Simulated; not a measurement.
# Manganese, beta-Sn type under RPBE: ground state and equation of state

What does RPBE give for manganese in the beta-Sn type structure? We relax it, solve it on a dense k-mesh, then scale the cell to 7 volumes from 88 to 112 % of the relaxed one and try a fit of the equation of state. The start is ferromagnetic. The k-meshes are 14×14×10 for the relaxation; 27×27×13 for the dense run; 18×18×9 for the volumes.

Program: an electronic-structure code. Level of theory: DFT RPBE, plane waves (420 eV) with PAW, scalar-relativistic; PBE-made PAW files. These are calculated values, not measurements.

## Step 1: The system as given

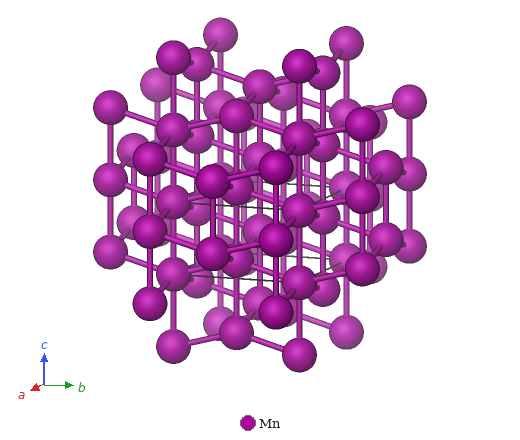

The structure, seen slightly off an axis (manganese purple). 1×1×2 conventional cells are drawn; the run uses a primitive one. Any atoms on the faces are drawn again on the opposite ones, and bonded neighbours outside are added.

Coordinates:

```
CELL_PARAMETERS angstrom
-2.24386 2.24386 1.22515
2.24386 -2.24386 1.22515
2.24386 2.24386 -1.22515
ATOMIC_POSITIONS crystal
Mn 0.00000 0.00000 0.00000
Mn 0.75000 0.25000 0.50000
```

Starting moments (μB): +3 ×2.

## Step 2: Geometry optimisation

Contents of input.yaml:

```yaml
crystal:
  lattice:
    - [-2.2438589898, 2.2438589898, 1.2251470084]
    - [2.2438589898, -2.2438589898, 1.2251470084]
    - [2.2438589898, 2.2438589898, -1.2251470084]
  atoms:
    - { symbol: Mn, position: [0.0, 0.0, 0.0], spin: 3.0 }
    - { symbol: Mn, position: [0.75, 0.25, 0.5], spin: 3.0 }
hamiltonian:
  xc: rpbe
  pseudopotentials:
    kind: paw
    paw:
      Mn: "pseudopotentials/Mn.paw"
basis:
  ecutwfc: 420
  fft_grid_basis: typed
kpoints:
  mp_grid: { grid: [14, 14, 10], shift: [0, 0, 0] }
magnetization:
  spin_polarized: true
scf:
  occupations: { method: fermi_dirac, width: 0.05 }
relax:
  max_steps: 60
  f_tol: 0.01
  cell: {}
output:
  write_density: true
  write_potential: true
  elf: true
  volumetric_format: npy
```

Log:

```text
Warning: crystal.symmetry: narrowed to the stabiliser of the k-point mesh — unitary ops 16 → 4; excluded 12 operations that carry a point of the 14×14×10 mesh (shift [0, 0, 0]) off the mesh (the run samples exactly the mesh kpoints.mp_grid names, as under crystal.symmetry.detect: false, and its converged state has the mesh's symmetry, not the crystal's; ε∞, the Born charges and the force constants of a linear response (`dielectric:` by the response, `phonons.method: dfpt`) are averaged over those of the crystal's operations that the state keeps within a tolerance, where `mesh_tensors`, `unaveraged_element` or `gamma_mean_max_change_ev_ang2` stands beside them; a row that `dielectric.field_direction` solves alone is averaged likewise, with nothing beside; a Γ-centred mesh of equal divisions is mapped onto itself by every operation and keeps the whole group, as does a half-shifted one under kpoints.further_shifts: images)
Warning: RAYON_NUM_THREADS=2 ignored (pool sized by the plan → 2); use --threads N
Engine: dft, x86_64-unknown-linux-gnu
Pseudopotentials: kind: paw
Pseudopotential: Mn, paw, valence charge 15, recommended cutoff 420 eV (normal), <dir>
Functional definition: RPBE
  parameter kappa = 0.804
  parameter beta = 0.06672455060314922
  exchange = rpbe_x(kappa = kappa, mu = beta*pi^2/3)
  correlation = pbe_c(beta = beta)
Crystal: 2 atoms, lattice volume = 24.674 Å³
Basis set: ecut = 420 eV, 485 PW (Γ), exchange–correlation on 48×48×48 points (8 copies of the dense FFT grid, shifted against one another)
Bands: 22, of which v1, the nominal top of the filled ones, is band 15 counted from 1 (14 counted from 0)
Symmetry: 4 space group operations
k-points: 534 of 1960
Non-local potential: Mn, projectors of the file, l = 0: 3, l = 1: 2, l = 2: 3, l = 3: 1
PAW form: soft (Blöchl's): semilocal exchange-correlation on the pseudo side does not see the compensation charge
PAW frozen core: Mn, regenerated for the run's functional, and the local potential with it (the file was generated under x = pbe(κ = 0.804, μ = 0.2195149727645171), c = pbe(β = 0.06672455060314922))
PAW one-centre angular grid: Mn, 590 points (default); XC on 64 Gauss nodes
Initial density: superposition of atomic densities (chi_scale 0.1, normalization cell)
Starting moments: Σ|m| = 6 μB on 2 of 2 sites
Initial wavefunctions: pseudopotential atomic-orbital guess
Functional: x = rpbe, c = pbe(β = 0.06672455060314922)
SCF iter   1: F=—  HF=-7803.767025 eV  |F-HF|=—  |Δ(HF+E_count)|=         —  Δρ=7.89e-2 (↑7.89e-2 ↓3.23e-2)  dr2=1.29e0  dr2_m=4.35e-1  M=4.908 μB ∫|m|=4.940 μB  β_m=0.30  ethr=3.10e-3  ⟨swp⟩=3.3  Hψ=82900  notcnv=0
Mixer restart at iter 1: flushing history
preconditioner: auto → none  [metal: Δε(μ)=0.001 eV  Ē_g=7.022 eV  σ=0.050 eV  W_gap=0.00  n_scr=8 (ndim 8)  ℏωp=28.0 eV  f_vac=0.000  D(μ)=3.62/eV (n_scr^D=54)  sad-step TF]
SCF iter   2: F=—  HF=-7803.621921 eV  |F-HF|=—  |Δ(HF+E_count)|=   1.45e-1  Δρ=3.85e-2 (↑3.85e-2 ↓2.70e-2)  dr2=1.54e-1  dr2_m=2.06e-1  M=4.860 μB ∫|m|=4.903 μB  β_m=0.43  ethr=3.10e-3  ⟨swp⟩=2.3  Hψ=38235  notcnv=0  defer=1161
SCF iter   3: F=—  HF=-7805.628932 eV  |F-HF|=—  |Δ(HF+E_count)|=         —  Δρ=1.56e-1 (↑1.56e-1 ↓1.15e-1)  dr2=4.67e-1  dr2_m=4.05e0  M=2.525 μB ∫|m|=2.583 μB  β_m=1.00  ethr=5.14e-4  ⟨swp⟩=2.2  Hψ=31617  notcnv=0  defer=1161
Mixer restart at iter 3: flushing history
SCF iter   4: F=—  HF=-7806.829048 eV  |F-HF|=—  |Δ(HF+E_count)|=    1.20e0  Δρ=1.44e-1 (↑1.44e-1 ↓3.19e-2)  dr2=4.70e0  dr2_m=8.83e-1  M=3.528 μB ∫|m|=3.594 μB  β_m=0.43  ethr=1.67e-4  ⟨swp⟩=4.1  Hψ=64860  notcnv=0  defer=1154
SCF iter   5: F=—  HF=-7806.041054 eV  |F-HF|=—  |Δ(HF+E_count)|=   7.88e-1  Δρ=7.12e-2 (↑7.12e-2 ↓1.52e-2)  dr2=9.79e-1  dr2_m=2.31e-1  M=2.443 μB ∫|m|=2.503 μB  β_m=0.36  ethr=1.67e-4  ⟨swp⟩=4.2  Hψ=73339  notcnv=0  defer=1035
SCF iter   6: F=—  HF=-7805.576908 eV  |F-HF|=—  |Δ(HF+E_count)|=   4.64e-1  Δρ=4.66e-3 (↑4.66e-3 ↓2.24e-3)  dr2=7.69e-3  dr2_m=9.45e-4  M=2.839 μB ∫|m|=2.899 μB  β_m=0.68  ethr=1.67e-4  ⟨swp⟩=3.0  Hψ=59043  notcnv=0  defer=977
SCF iter   7: F=—  HF=-7805.604898 eV  |F-HF|=—  |Δ(HF+E_count)|=   2.80e-2  Δρ=2.47e-3 (↑2.47e-3 ↓1.36e-3)  dr2=1.66e-3  dr2_m=1.85e-4  M=2.857 μB ∫|m|=2.919 μB  β_m=0.60  ethr=2.56e-5  ⟨swp⟩=2.2  Hψ=40416  notcnv=0  defer=965
SCF iter   8: F=—  HF=-7805.604228 eV  |F-HF|=—  |Δ(HF+E_count)|=   6.71e-4  Δρ=5.42e-4 (↑3.52e-4 ↓5.42e-4)  dr2=5.80e-5  dr2_m=2.21e-5  M=2.842 μB ∫|m|=2.904 μB  β_m=0.80  ethr=5.54e-6  ⟨swp⟩=2.5  Hψ=40238  notcnv=0  defer=965
SCF iter   9: F=—  HF=-7805.604448 eV  |F-HF|=—  |Δ(HF+E_count)|=   2.20e-4  Δρ=1.65e-4 (↑8.02e-5 ↓1.65e-4)  dr2=2.62e-6  dr2_m=3.06e-6  M=2.837 μB ∫|m|=2.900 μB  β_m=0.81  ethr=1.93e-7  ⟨swp⟩=2.0  Hψ=38155  notcnv=0  defer=965
SCF iter  10: F=—  HF=-7805.604449 eV  |F-HF|=—  |Δ(HF+E_count)|=   1.19e-6  Δρ=1.97e-4 (↑1.97e-4 ↓4.89e-5)  dr2=4.82e-6  dr2_m=3.11e-6  M=2.835 μB ∫|m|=2.898 μB  β_m=0.81  ethr=8.73e-9  ⟨swp⟩=2.0  Hψ=40268  notcnv=0  defer=965
SCF iter  11: F=—  HF=-7805.604450 eV  |F-HF|=—  |Δ(HF+E_count)|=   9.50e-7  Δρ=4.65e-5 (↑4.65e-5 ↓1.87e-5)  dr2=4.85e-7  dr2_m=1.82e-7  M=2.835 μB ∫|m|=2.898 μB  β_m=0.68  ethr=8.73e-9  ⟨swp⟩=2.6  Hψ=38160  notcnv=0  defer=965
SCF iter  12: F=—  HF=-7805.604450 eV  |F-HF|=—  |Δ(HF+E_count)|=   1.30e-7  Δρ=7.83e-6 (↑4.18e-6 ↓7.83e-6)  dr2=3.40e-9  dr2_m=7.72e-9  M=2.835 μB ∫|m|=2.898 μB  β_m=0.84  ethr=1.62e-9  ⟨swp⟩=2.0  Hψ=31233  notcnv=0  defer=965
SCF iter  13: F=-7805.604450 eV  HF=-7805.604450 eV  |F-HF|=1.52e-9  |Δ(HF+E_count)|=   1.78e-8  Δρ=2.36e-6 (↑2.36e-6 ↓1.50e-6)  dr2=2.43e-9  dr2_m=1.78e-10  M=2.835 μB ∫|m|=2.898 μB  ethr=1.13e-11  ⟨swp⟩=4.8  Hψ=118429  notcnv=0
SCF 1 converged in 13 iterations: F = -7805.604450 eV  dr2 = 2.43e-9
relax step   1: F+E_penalty+E_count = -7805.60444998 eV  Δ(F+E_penalty+E_count) = +0.000e0 eV  max|allowed force component| = 1.424e-3 eV/Å  Δτ_max = 0.0000 Å  P = +1.135 GPa  Ω = 24.674 Å³  (13 SCF iters, dr2 threshold 1.00e-7 eV, accepted)
[... from here on, the SCF cycles and remarks between the steps are left out, and one step in 2 is shown ...]
relax step   2: F+E_penalty+E_count = -7805.61494408 eV  Δ(F+E_penalty+E_count) = -1.049e-2 eV  max|allowed force component| = 8.758e-4 eV/Å  Δτ_max = 0.0000 Å  P = +0.188 GPa  Ω = 24.792 Å³  energy of the carried Pulay correction = -5.909e-5 eV  (8 SCF iters, dr2 threshold 2.00e-7 eV, accepted)
relax step   4: F+E_penalty+E_count = -7805.62240971 eV  Δ(F+E_penalty+E_count) = -7.030e-5 eV  max|allowed force component| = 7.286e-4 eV/Å  Δτ_max = 0.0001 Å  P = -0.017 GPa  Ω = 24.757 Å³  energy of the carried Pulay correction = -4.304e-5 eV  (6 SCF iters, dr2 threshold 2.00e-7 eV, accepted)
relax step   6: F+E_penalty+E_count = -7805.66510279 eV  Δ(F+E_penalty+E_count) = -3.417e-2 eV  max|allowed force component| = 1.602e-2 eV/Å  Δτ_max = 0.0021 Å  P = -0.349 GPa  Ω = 24.677 Å³  energy of the carried Pulay correction = -3.941e-6 eV  (8 SCF iters, dr2 threshold 2.00e-7 eV, accepted)
relax step   8: F+E_penalty+E_count = -7806.01291321 eV  Δ(F+E_penalty+E_count) = -2.049e-1 eV  max|allowed force component| = 1.994e-3 eV/Å  Δτ_max = 0.0003 Å  P = -3.001 GPa  Ω = 23.850 Å³  energy of the carried Pulay correction = +4.148e-4 eV  (8 SCF iters, dr2 threshold 2.00e-7 eV, accepted)
relax step  10: F+E_penalty+E_count = -7806.44788268 eV  Δ(F+E_penalty+E_count) = -1.920e-1 eV  max|allowed force component| = 1.247e-3 eV/Å  Δτ_max = 0.0000 Å  P = +0.436 GPa  Ω = 22.318 Å³  energy of the carried Pulay correction = +1.231e-3 eV  (9 SCF iters, dr2 threshold 2.00e-7 eV, accepted)
relax step  12: F+E_penalty+E_count = -7806.48333358 eV  Δ(F+E_penalty+E_count) = -4.968e-3 eV  max|allowed force component| = 4.335e-3 eV/Å  Δτ_max = 0.0016 Å  P = -0.941 GPa  Ω = 22.219 Å³  energy of the carried Pulay correction = +1.287e-3 eV  (8 SCF iters, dr2 threshold 2.00e-7 eV, accepted)
relax step  14: F+E_penalty+E_count = -7806.48347128 eV  Δ(F+E_penalty+E_count) = -1.332e-4 eV  max|allowed force component| = 4.880e-4 eV/Å  Δτ_max = 0.0054 Å  P = -0.709 GPa  Ω = 22.199 Å³  energy of the carried Pulay correction = +1.298e-3 eV  (7 SCF iters, dr2 threshold 2.00e-7 eV, accepted)
relax step  16: F+E_penalty+E_count = -7806.49448582 eV  Δ(F+E_penalty+E_count) = -6.582e-3 eV  max|allowed force component| = 3.327e-4 eV/Å  Δτ_max = 0.0205 Å  P = -0.346 GPa  Ω = 21.871 Å³  energy of the carried Pulay correction = +1.479e-3 eV  (9 SCF iters, dr2 threshold 2.00e-7 eV, accepted)
relax step  18: F+E_penalty+E_count = -7806.50169359 eV  Δ(F+E_penalty+E_count) = -7.208e-3 eV  max|allowed force component| = 1.526e-2 eV/Å  Δτ_max = 0.0338 Å  P = -0.428 GPa  Ω = 21.658 Å³  energy of the carried Pulay correction = +1.599e-3 eV  (14 SCF iters, accepted)
relax step  20: F+E_penalty+E_count = -7806.50425559 eV  Δ(F+E_penalty+E_count) = -7.284e-4 eV  max|allowed force component| = 4.741e-3 eV/Å  Δτ_max = 0.0091 Å  P = -0.075 GPa  Ω = 21.555 Å³  energy of the carried Pulay correction = +1.657e-3 eV  (10 SCF iters, dr2 threshold 2.00e-7 eV, accepted)
relax step  22: F+E_penalty+E_count = -7806.50427506 eV  Δ(F+E_penalty+E_count) = +9.603e-6 eV  max|allowed force component| = 1.791e-3 eV/Å  Δτ_max = 0.0021 Å  P = -0.140 GPa  Ω = 21.554 Å³  energy of the carried Pulay correction = +1.658e-3 eV  (8 SCF iters, dr2 threshold 2.77e-8 eV, rejected (line search))
relax step  24: F+E_penalty+E_count = -7806.61958422 eV  Δ(F+E_penalty+E_count) = -1.153e-1 eV  max|allowed force component| = 2.879e-2 eV/Å  Δτ_max = 0.0000 Å  P = +6.334 GPa  Ω = 21.544 Å³  stress off target by 1.79e1 GPa  SCF on the basis re-selected at this cell (its energy is not comparable with the rows above)  (12 SCF iters)
relax step  26: F+E_penalty+E_count = -7806.71416076 eV  Δ(F+E_penalty+E_count) = -5.191e-2 eV  max|allowed force component| = 5.176e-2 eV/Å  Δτ_max = 0.0103 Å  P = +3.038 GPa  Ω = 21.665 Å³  energy of the carried Pulay correction = -5.684e-5 eV  (10 SCF iters, dr2 threshold 2.00e-7 eV, accepted)
relax step  28: F+E_penalty+E_count = -7806.76205888 eV  Δ(F+E_penalty+E_count) = -4.357e-3 eV  max|allowed force component| = 3.656e-3 eV/Å  Δτ_max = 0.0344 Å  P = -1.316 GPa  Ω = 21.939 Å³  energy of the carried Pulay correction = -1.821e-4 eV  (9 SCF iters, dr2 threshold 2.00e-7 eV, accepted)
relax step  30: F+E_penalty+E_count = -7806.76267987 eV  Δ(F+E_penalty+E_count) = -3.386e-6 eV  max|allowed force component| = 1.753e-4 eV/Å  Δτ_max = 0.0010 Å  P = +0.002 GPa  Ω = 21.830 Å³  energy of the carried Pulay correction = -1.324e-4 eV  (7 SCF iters, dr2 threshold 8.80e-8 eV, accepted)
relax step  32: F+E_penalty+E_count = -7806.76445010 eV  Δ(F+E_penalty+E_count) = -5.900e-5 eV  max|allowed force component| = 7.324e-5 eV/Å  Δτ_max = 0.0012 Å  P = +0.018 GPa  Ω = 21.848 Å³  energy of the carried Pulay correction = -7.984e-6 eV  (7 SCF iters, dr2 threshold 2.00e-7 eV, accepted)
relax step  34: F+E_penalty+E_count = -7806.76445898 eV  Δ(F+E_penalty+E_count) = -8.913e-6 eV  max|allowed force component| = 3.593e-5 eV/Å  Δτ_max = 0.0000 Å  P = -0.002 GPa  Ω = 21.849 Å³  stress off target by 4.31e-3 GPa  SCF on the basis re-selected at this cell (its energy is not comparable with the rows above)  (7 SCF iters)
[... 1 line left out ...]
SCF converged after 7 iterations
Magnetization: -0.0000 μB (15.0000 up, 15.0000 down)
Absolute magnetization: 0.0000 μB (∫|ρ↑−ρ↓|, with the PAW one-centre terms)
Spin contamination: 0.0000 ħ² per cell (⟨S²⟩ above its minimum at these occupations)
Per-site moments (μB) at R_I (Å): [(-1.0350243567404718e-8, 1.024190125152088), (-1.0350243884991926e-8, 1.024190125152088)]
Free energy (F): -7806.764459 eV
Harris-Foulkes:  -7806.764459 eV  (|F-HF|=0.00e0)
Internal energy: -7806.742048 eV  (E = F + TS)
E sigma→0 (E₀):  -7806.753254 eV
Entropy (-TS):   -0.022411 eV (-11.205 meV/atom)
Fermi energy:    19.921157 eV
--- Per-component energies (eV) ---
  E_band       = -323.596045
  E_kinetic    = 615.896116
  E_local      = -3156.765149  (includes V_loc(G=0)·N_el)
  E_nonlocal   = 470.906982
  E_hartree    = 1313.645786
  E_xc         = -231.429508
  E_vxc        = -296.231639  (∫ρ·V_xc dr)
  E_paw        = -2601.793503  (= ΣΔE_a)
  E_vpaw       = -584.694030  (= ΣTr[D̂ρ^β])
  E_aug_tail   = -0.000017  (compensation charges beyond the density's cutoff)
  E_ewald      = -4217.103379
  E_core_change = -0.099375  (= ΣΔE_core)
  E_smearing   = -0.022411  (= −TS)
  E_closure    = 0.000000  (closes the sum)
  Σ components = -7806.764459   (vs F -7806.764459, Δ=0.00e0)
--- Forces (eV/Å), atoms counted from 1 ---
  atom   1  Mn    -0.00003593     0.00003593     0.00000000
  atom   2  Mn     0.00003593    -0.00003593     0.00000000
  max |Σ_I F_I| component: 0.00e0 eV/Å
--- Stress (GPa, compression-positive) ---
       -0.001296       0.003012       0.000435
        0.003012      -0.001296       0.000435
        0.000435       0.000435      -0.002106
  P = ⅓ Tr σ = -0.0016 GPa (-0.016 kbar)
--- Band table (eV; the first three rows and the last of 1068) ---
  k-point 0 ↑: bands = ["-59.3752", "-59.2250", "-28.3472", "-27.7181", "-27.7181", "-27.6187", "-27.6182", "-27.6097", "11.7492", "15.5533", "18.9826", "19.0022", "19.0080", "19.4653", "19.4681", "19.9792", "19.9839", "20.5631", "21.5102", "21.5135", "28.9957", "40.4412"]
  k-point 1 ↑: bands = ["-59.3715", "-59.2287", "-28.3297", "-27.7157", "-27.7157", "-27.6283", "-27.6211", "-27.6206", "11.8554", "15.5354", "18.9416", "18.9656", "18.9712", "19.4249", "19.4277", "20.0677", "20.0724", "20.2646", "21.5067", "21.5098", "29.4735", "40.3355"]
  k-point 2 ↑: bands = ["-59.3610", "-59.2394", "-28.2786", "-27.7087", "-27.7086", "-27.6821", "-27.6282", "-27.6278", "12.1678", "15.4504", "18.8273", "18.8970", "18.9021", "19.3177", "19.3204", "19.5843", "20.2864", "20.2909", "21.4849", "21.4869", "30.7160", "40.0337"]
  k-point 533 ↓: bands = ["-59.2075", "-59.2075", "-28.3035", "-28.3035", "-27.7981", "-27.7981", "-27.7937", "-27.7937", "15.6807", "15.6807", "17.3368", "17.3368", "20.1190", "20.1190", "20.7362", "20.7362", "21.8382", "21.8382", "23.0041", "23.0041", "29.7419", "29.7419"]
--- Relaxed structure (31 steps of the walk, 29 accepted, 3 SCFs on fresh bases) ---
  F+E_penalty+E_count = -7806.76445898 eV   max|allowed force component| = 3.593e-5 eV/Å   (the final SCF, on the basis selected at the relaxed cell)
  cell:  # Å, volume = 21.8493 Å³
    - [-1.6792050737443291, 1.3807501132563627, 1.2308238325326186]
    - [1.3807501132563627, -1.6792050737443291, 1.2308238325326186]
    - [3.116161409306591, 3.116161409306591, -1.7774446393008778]
  atoms:
    - { symbol: Mn, position: [-0.041554944613734136, 0.041554944613734136, 0.0] }
    - { symbol: Mn, position: [0.7915549446137343, 0.20844505538626584, 0.5000000000000001] }
```

It took 15 min on 2 threads of Intel Xeon Platinum 8259CL at 2.50GHz (Skylake/Cascade Lake), shared host; peak memory 0.78 GiB.

Step by step:

| step | energy change (meV/atom) | largest force (eV/Å) | pressure (GPa) | volume (Å³/atom) | accepted |
| --- | --- | --- | --- | --- | --- |
| 1 | 0.00 | 0.0014 | 1.14 | 12.337 | yes |
| 3 | -8.94 | 0.0009 | 0.19 | 12.363 | yes |
| 5 | -13.24 | 0.0380 | 0.07 | 12.356 | yes |
| 7 | -101.76 | 0.0071 | -1.69 | 12.197 | yes |
| 9 | -325.70 | 0.0014 | -2.78 | 11.571 | yes |
| 11 | -436.96 | 0.0028 | -2.83 | 11.156 | yes |
| 13 | -439.44 | 0.0038 | -0.93 | 11.109 | yes |
| 15 | -441.73 | 0.0329 | 0.62 | 10.985 | yes |
| 17 | -443.92 | 0.0457 | -1.65 | 10.812 | no |
| 19 | -449.54 | 0.0033 | 0.21 | 10.750 | yes |
| 21 | -449.92 | 0.0017 | 0.05 | 10.772 | yes |
| 23 | -449.92 | 0.0000 | 0.01 | 10.772 | yes |
| 25 | -528.90 | 0.0202 | 5.07 | 10.788 | yes |
| 27 | -576.63 | 0.0479 | 2.42 | 10.823 | yes |
| 29 | -579.11 | 0.0007 | 0.14 | 10.910 | yes |
| 31 | -579.97 | 0.0002 | 0.23 | 10.915 | yes |
| 33 | -580.00 | 0.0000 | 0.00 | 10.925 | yes |
| 34 | -580.00 | 0.0000 | 0.00 | 10.925 | yes |

Steps that repeat a cell are solved on a basis chosen anew, so their changes of energy are no gain of the relaxation.

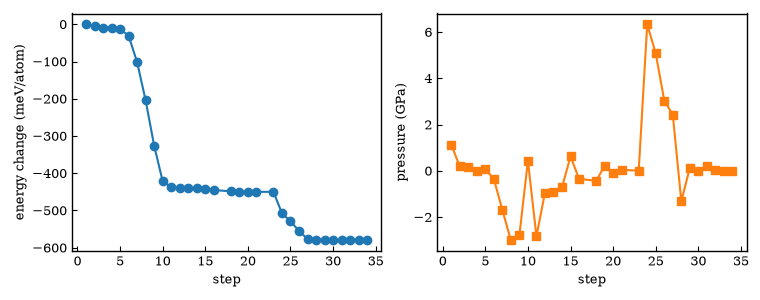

Energy and pressure over the accepted steps.

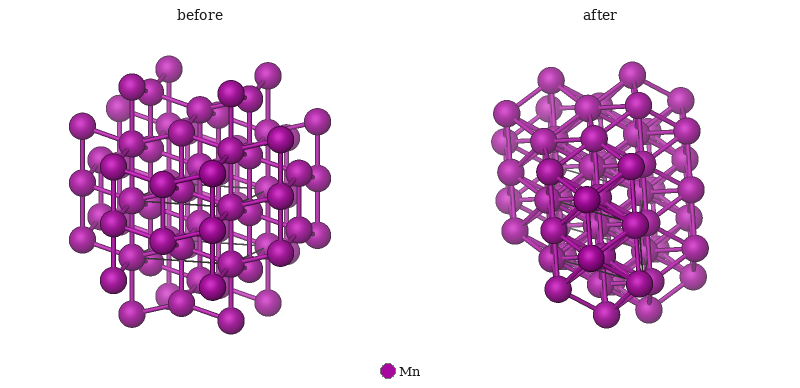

The structure before (left) and after (right), drawn at the same scale. The cells drawn are those of the first picture.

Changes in the cell that was computed:

|  | before | after | change |
| --- | --- | --- | --- |
| a (Å) | 3.402 | 2.498 | -26.6 % |
| b (Å) | 3.402 | 2.498 | -26.6 % |
| c (Å) | 3.402 | 4.752 | +39.7 % |
| α (°) | 97.45 | 105.23 | +8.0 % |
| β (°) | 97.45 | 105.23 | +8.0 % |
| γ (°) | 137.78 | 120.02 | -12.9 % |
| volume (Å³/atom) | 12.337 | 10.925 | -11.4 % |
| shortest distance (Å) | 2.326 | 2.483 | +6.7 % |
| space group (spins left aside) | I4_1/amd | P6_3/mmc | changed |

## Step 3: Dense single point

Contents of input.yaml:

```yaml
crystal:
  lattice:
    - [-1.6792050737, 1.3807501133, 1.2308238325]
    - [1.3807501133, -1.6792050737, 1.2308238325]
    - [3.1161614093, 3.1161614093, -1.7774446393]
  atoms:
    - { symbol: Mn, position: [0.9584450554, 0.0415549446, 0.0], spin: 3.0 }
    - { symbol: Mn, position: [0.7915549446, 0.2084450554, 0.5], spin: 3.0 }
hamiltonian:
  xc: rpbe
  pseudopotentials:
    kind: paw
    paw:
      Mn: "pseudopotentials/Mn.paw"
basis:
  ecutwfc: 420
  fft_grid_basis: typed
kpoints:
  mp_grid: { grid: [27, 27, 13], shift: [0, 0, 0] }
magnetization:
  spin_polarized: true
scf:
  occupations: { method: fermi_dirac, width: 0.05 }
```

Log, shortened:

```text
Warning: RAYON_NUM_THREADS=2 ignored (pool sized by the plan → 2); use --threads N
[...]
Pseudopotentials: kind: paw
Pseudopotential: Mn, paw, valence charge 15, recommended cutoff 420 eV (normal), <dir>
Functional definition: RPBE
[...]
Crystal: 2 atoms, lattice volume = 21.849 Å³
Basis set: ecut = 420 eV, 403 PW (Γ)
Bands: 22, of which v1, the nominal top of the filled ones, is band 15 counted from 1 (14 counted from 0)
Symmetry: 4 space group operations
Space group: C2/c (ITA 15), of the structure as read, at distance tolerance 2.8e-5 Å
Magnetic group: BNS 15.85 (UNI 92), of the structure as read, at distance tolerance 2.8e-5 Å
k-points: 2464 of 9477
[...]
Starting moments: Σ|m| = 6 μB on 2 of 2 sites
[...]
WARN: the run takes no state from an SCF along what the orbitals of the run's state read of its open shells (or to have them read: on a GPU, or by another smearing), with 2 of the crystal's symmetry operations given up: the memory left no room for the minimisation of its SCF, so that no [...]
WARN: the starting moments were not kept: the SCF closed with an absolute magnetisation of 1.3e-5 μB, where they sum to 6 μB in size (2 sites). That is at most 0.1 of that sum. Measured as dr2_m measures the in/out step, that magnetisation stands 9.7e-11 eV from none, at or under the [...]
SCF converged after 11 iterations
Magnetization: 0.0000 μB (15.0000 up, 15.0000 down)
Absolute magnetization: 0.0000 μB (∫|ρ↑−ρ↓|, with the PAW one-centre terms)
Spin contamination: 0.0000 ħ² per cell (⟨S²⟩ above its minimum at these occupations)
Per-site moments (μB) at R_I (Å): [(5.881748293597911e-6, 1.0241901251407604), (5.881748293592628e-6, 1.0241901251407604)]
Free energy (F): -7806.763741 eV
[...]
E sigma→0 (E₀):  -7806.752102 eV
Entropy (-TS):   -0.023278 eV (-11.639 meV/atom)
Fermi energy:    19.919035 eV
[...]
```

Wall time 3.1 min (2 threads of Intel Xeon Platinum 8259CL at 2.50GHz (Skylake/Cascade Lake), shared host); peak memory 2.3 GiB.

(Part 1 of 2 ends here.)
